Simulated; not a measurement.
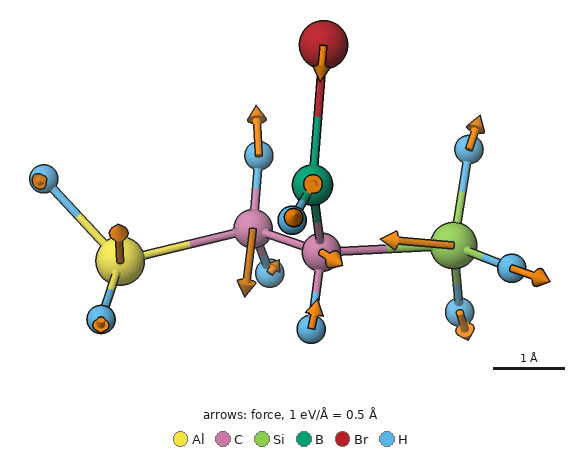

Starting geometry of C2H9AlBBrSi with the computed forces as orange arrows. A ball-and-stick model, seen from a free direction.

The run was meant to prepare an end point of a later path (hydrogen shift) calculation, from a guessed geometry; whether the relaxed structure still is that end point isn't judged here.

All numbers below come from an electronic-structure code, UKS PBE/def2-SVP. Set-up: collinear spin; force threshold 0.02 eV/Å; at most 50 steps.

> Is this structure relaxed? If not, where do the atoms go?

It isn't relaxed: the largest force vector, on the Si atom, is 2.22 eV/Å. The final displacements have little in common with the starting forces (cosine between the two patterns 0.18). After 19 accepted moves (21 points after the start) the energy has fallen by 115.2 kJ/mol. The largest force component goes from 2.2 to 0.018 eV/Å. The line search rejected the trial steps at points 15, 20 of the run, counted from 0. The largest move after the best rigid fit is that of the Br atom, 1.87 Å. By element the largest moves are Br 1.87 Å, H 1.15 Å, Al 0.69 Å, C 0.23 Å, B 0.19 Å, Si 0.08 Å. Among the contacts that change: Al–Br 4.594 → 2.741 Å, H–Si 1.432 → 1.506 Å, C–H 1.067 → 1.115 Å, C–Si 1.979 → 1.932 Å. New bonds form: Al–Br (4.59 → 2.74 Å). Bond angles that change, for instance: C–B–H 117.7° → 127.5°, Al–C–H 103.4° → 111.7°, H–Al–H 111.9° → 119.9°. Among other motions, torsion angles change about B–C by about 60°, C–C by about 30°.

Timing: the PBE/def2-SVP relaxation behind this (15 atoms in its input) needed 2.8 min (wall time) on 4 threads of Arm Neoverse N1. The command was `dft run input.yaml --threads 4 --pin off --max-ram 5120MiB --backend cpu --events-out ev --progress --plain --runs-dir out`. The host was shared, and the program was a development build.
